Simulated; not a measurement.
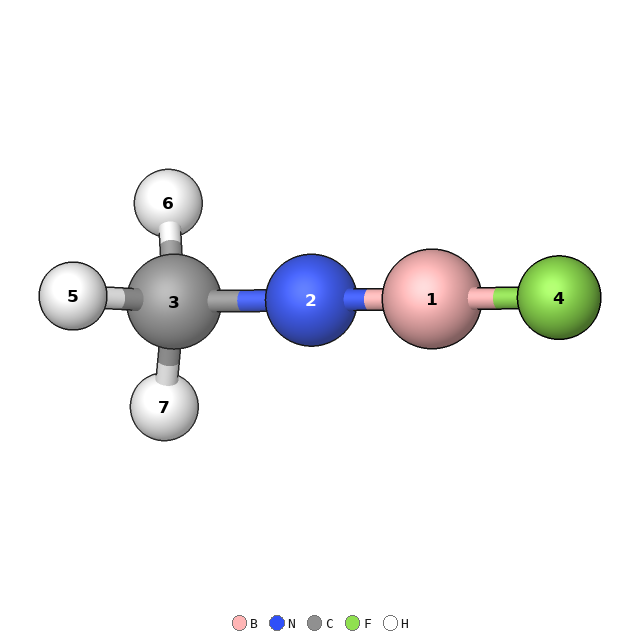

The geometry was computed by an optimisation with PBE0-D4/def2-TZVP.

Which atoms are bonded, and how long are the bonds?

```tsv
bond	length (Å)
B1–N2	1.233
B1–F4	1.299
N2–C3	1.404
C3–H5	1.095
C3–H6	1.095
C3–H7	1.095
```

The PBE0-D4/def2-TZVP relaxation behind this (7 atoms in its input) took 15 s (wall time) on 4 threads of Intel Xeon at 2.5 GHz. The host was shared with other jobs. The program was a development build.
